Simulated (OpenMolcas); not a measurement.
**NiF$_{6}$ (charge −4): single-point calculation (part 1 of 2)**

NiF$_{6}$, charge −4, multiplicity 3, computed with NEVPT2/ANO-RCC-VDZ, DKH2 (OpenMolcas 26.06).

The geometry comes from this level: GFN2-xTB.

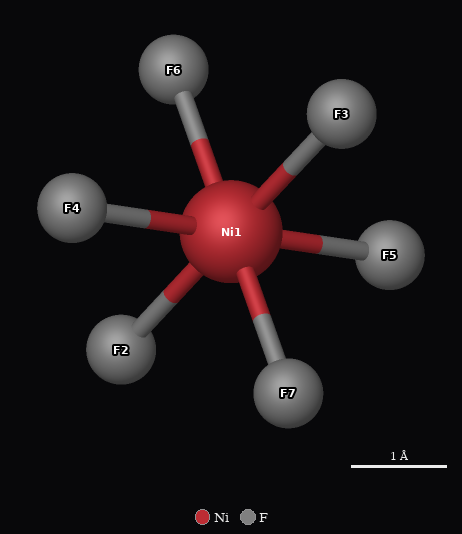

**Figure 1.** The structure as given in the input (ball-and-stick view, seen at a tilt; atoms are numbered from 1 in the order of the input). Sticks mark near contacts.

The input
```
>>> EXPORT MOLCAS_PRINT=2

&GATEWAY
  COORD=struct.xyz
  BASIS=ANO-RCC-VDZ
  GROUP=NoSym
  RICD

&SEWARD

&RASSCF
  FILEORB=$CurrDir/step2.RasOrb
  SPIN=3
  NACTEL=8 0 0
  INACTIVE=39
  RAS2=5
  ORBLISTING=Nothing
  ORBAPPEAR=Compact

&CASPT2
  SC-NEVPT2
```

File struct.xyz
```
7

Ni     0.000790    -0.000840     0.000020
F     -0.024620    -0.013390     2.122020
F      0.019980     0.008560    -2.124440
F      2.120440     0.010300     0.024900
F     -2.121960    -0.005430    -0.020190
F     -0.003200     2.123460     0.011550
F      0.008570    -2.122650    -0.013870
```

Machine: 1 thread of Arm Neoverse V1, 24 GiB of memory available, shared host.

Command:
```bash
export MOLCAS_MEM=1860
pymolcas step10.inp > step10.log
```

Output
```
--- Start Module: gateway ---

                                              &GATEWAY

                       available to each process: 1.9 GB of memory, 1 thread

++    Symmetry information:
      ---------------------

                    Character Table for C1

                             E
                    a        1  x, y, xy, Rz, z, xz, Ry, yz, Rx, I
--

++    Basis set information:
      ----------------------

      Basis set label: NI.ANO-RCC...5S4P2D.

      Electronic valence basis set:
      ------------------
      Associated Effective Charge  28.000000 au
      Associated Actual Charge     28.000000 au
      Nuclear Model: Point charge

      Shell  nPrim  nBasis  Cartesian Spherical Contaminant
         s      21       5        X
         p      15       4        X
         d      10       2                 X

      Basis set label: F.ANO-RCC...3S2P.

      Electronic valence basis set:
      ------------------
      Associated Effective Charge   9.000000 au
      Associated Actual Charge      9.000000 au
      Nuclear Model: Point charge

      Shell  nPrim  nBasis  Cartesian Spherical Contaminant
         s      14       3        X
         p       9       2        X
--

++    Molecular structure info:
      -------------------------

                    ************************************************
                    **** Cartesian Coordinates / bohr, angstrom ****
                    ************************************************

     Center  Label                x              y              z                     x              y              z
        1      NI1              0.001493      -0.001587       0.000038              0.000790      -0.000840       0.000020
        2      F2              -0.046525      -0.025303       4.010037             -0.024620      -0.013390       2.122020
        3      F3               0.037757       0.016176      -4.014610              0.019980       0.008560      -2.124440
        4      F4               4.007051       0.019464       0.047054              2.120440       0.010300       0.024900
        5      F5              -4.009923      -0.010261      -0.038154             -2.121960      -0.005430      -0.020190
        6      F6              -0.006047       4.012758       0.021826             -0.003200       2.123460       0.011550
        7      F7               0.016195      -4.011227      -0.026211              0.008570      -2.122650      -0.013870

                    ***************************************
                    *    InterNuclear Distances / bohr    *
                    ***************************************

               1 NI1           2 F2            3 F3            4 F4            5 F5            6 F6
    1 NI1      0.000000
    2 F2       4.010356        0.000000
    3 F3       4.014851        8.025196        0.000000
    4 F4       4.005889        5.669102        5.679121        0.000000
    5 F5       4.011607        5.665386        5.674206        8.017482        0.000000
    6 F6       4.014411        5.675685        5.680440        5.661447        5.676205        0.000000
    7 F7       4.009753        5.672990        5.668136        5.672634        5.676046        8.024160

               7 F7
    7 F7       0.000000

                    *******************************************
                    *    InterNuclear Distances / angstrom    *
                    *******************************************

               1 NI1           2 F2            3 F3            4 F4            5 F5            6 F6
    1 NI1      0.000000
    2 F2       2.122189        0.000000
    3 F3       2.124567        4.246751        0.000000
    4 F4       2.119825        2.999959        3.005262        0.000000
    5 F5       2.122851        2.997993        3.002661        4.242669        0.000000
    6 F6       2.124335        3.003443        3.005960        2.995909        3.003718        0.000000
    7 F7       2.121870        3.002017        2.999449        3.001828        3.003634        4.246202

               7 F7
    7 F7       0.000000
--

            Nuclear Potential Energy            578.59027723 au

--- Stop Module: gateway /rc=_RC_ALL_IS_WELL_ ---
--- Module gateway spent 1 second ---

--- Start Module: seward ---

                                              &SEWARD

                       available to each process: 1.9 GB of memory, 1 thread

               SEWARD will generate:
                  Multipole Moment integrals up to order  2
                  Kinetic Energy integrals
                  Nuclear Attraction integrals (point charge)
                  One-Electron Hamiltonian integrals
                  Velocity integrals
                  Relativistic Douglas-Kroll-Hess integrals:
                    - Parametrization         : EXP
                    - DKH order of Hamiltonian: 2
                    - DKH order of Properties : 0
                         - multipole moment operators
                         - electric potential operators
                         - contact operators
                  Orbital angular momentum around (  0.0003  -0.0004   0.0000 )
                  Velocity quadrupole around (  0.0003  -0.0004   0.0000 )
                  Atomic mean-field integrals
                  RI decomposed two-electron repulsion integrals stored Cholesky style
                   - acCD auxiliary basis
                   - CD Threshold:   1.00E-04

                   Integrals are discarded if absolute value <: 1.00E-14
                   Integral cutoff threshold is set to       <: 1.00E-16

            Nuclear Potential Energy            578.59027723 au

      Basis set specifications :
      Symmetry species         a
      Basis functions           81

--- Stop Module: seward /rc=_RC_ALL_IS_WELL_ ---
--- Module seward spent 2 seconds ---

--- Start Module: rasscf ---

                                              &RASSCF

                       available to each process: 1.9 GB of memory, 1 thread

      Header of the ONEINT file:
      --------------------------

      OrdInt status: non-squared

      Cartesian coordinates in angstrom:
      -----------------------------------------------------
      No.  Label        X            Y            Z
      -----------------------------------------------------
       1   NI1        0.00079000  -0.00084000   0.00002000
       2   F2        -0.02462000  -0.01339000   2.12202000
       3   F3         0.01998000   0.00856000  -2.12444000
       4   F4         2.12044000   0.01030000   0.02490000
       5   F5        -2.12196000  -0.00543000  -0.02019000
       6   F6        -0.00320000   2.12346000   0.01155000
       7   F7         0.00857000  -2.12265000  -0.01387000
      -----------------------------------------------------
      Nuclear repulsion energy =  578.59027723

++    Wave function specifications:
      -----------------------------

      Number of closed shell electrons          78
      Number of electrons in active shells       8
      Max number of holes in RAS1 space          0
      Max nr of electrons in RAS3 space          0
      Number of inactive orbitals               39
      Number of active orbitals                  5
      Number of secondary orbitals              37
      Spin quantum number                      1.0
      State symmetry                             1
--

++    Orbital specifications:
      -----------------------

      Symmetry species                           1
                                                 a
      Frozen orbitals                            0
      Inactive orbitals                         39
      Active orbitals                            5
      RAS1 orbitals                              0
      RAS2 orbitals                              5
      RAS3 orbitals                              0
      Secondary orbitals                        37
      Deleted orbitals                           0
      Number of basis functions                 81
--

++    CI expansion specifications:
      ----------------------------

      Number of CSFs                            10
      Number of determinants                    10
      Number of root(s) required                 1
      Root chosen for geometry opt.              1
      CI root used                               1

      highest root included in the CI            1
      max. size of the explicit Hamiltonian     10
--

++    Optimization specifications:
      ----------------------------

      RASSCF algorithm: LK RI/DF
      Maximum number of macro iterations       200
      Maximum number of SX iterations          100
      Threshold for RASSCF energy            1.000E-08
      Threshold for max MO rotation          1.000E-01
      Threshold for max BLB element          1.000E-04
      Level shift parameter                  5.000E-01
      Make Quasi-Newton update
--

      The MO-coefficients are taken from the file:
      step2.RasOrb
      Title: RASSCF average (pseudo-natural) orbitals

      Total molecular charge   -4.00

      ************************************************************************************************************************
      *                                            Wave function control section                                             *
      ************************************************************************************************************************

                                         RASSCF iterations: Energy and convergence statistics
                                         ----------------------------------------------------

          iter iter root      energy       change     param      element    value   shift minimum  type update hh:mm:ss
 Nr of preliminary CI iterations:   1
      Total energies have been shifted. Add                -2000.00 au
        1   1   12    1  -115.87006422    0.00E+00  -1.25E-02   43  77 1 -1.81E-02*  0.33   0.00    SX    NO    0:00:00
        2   1   12    1  -115.87087791   -8.14E-04*  1.81E-03   42  70 1  1.00E-02*  0.34   0.00    SX    NO    0:00:00
        3   1   11    1  -115.87098591   -1.08E-04* -5.35E-03   15  81 1 -5.24E-03*  0.33   0.00    SX    NO    0:00:00
        4   1   11    1  -115.87100781   -2.19E-05* -5.59E-03   42  70 1  4.23E-03*  0.34   0.00    SX    NO    0:00:00
        5   1   11    1  -115.87101536   -7.55E-06* -2.36E-03   15  81 1 -3.17E-03*  0.34   0.58    LS   YES    0:00:00
        6   1    9    1  -115.87102435   -8.99E-06* -4.70E-04   43  77 1 -4.31E-04*  0.34   1.01    QN   YES    0:00:00
        7   1    8    1  -115.87102525   -8.95E-07* -2.82E-04   43  77 1 -1.53E-04*  0.34   1.60    LS   YES    0:00:00
        8   1    7    1  -115.87102539   -1.47E-07*  3.99E-04   38  66 1 -8.31E-05   0.34   1.01    QN   YES    0:00:00
        9   1    7    1  -115.87102543   -3.72E-08* -6.76E-05   29  56 1 -4.59E-05   0.34   0.90    QN   YES    0:00:00
       10   1    6    1  -115.87102544   -8.63E-09  -3.88E-05   22  46 1 -1.84E-05   0.34   1.42    QN   YES    0:00:00
      Convergence after 10 iterations
       11   1    6    1  -115.87102544   -8.19E-12  -3.88E-05   29  69 1  1.65E-06   0.34   1.42    QN   YES    0:00:00
```

Timing: the OpenMolcas run behind this (7 atoms in its input) took 8.1 s of wall time on one thread of Arm Neoverse V1. The machine was shared with other jobs, which can slow a run.
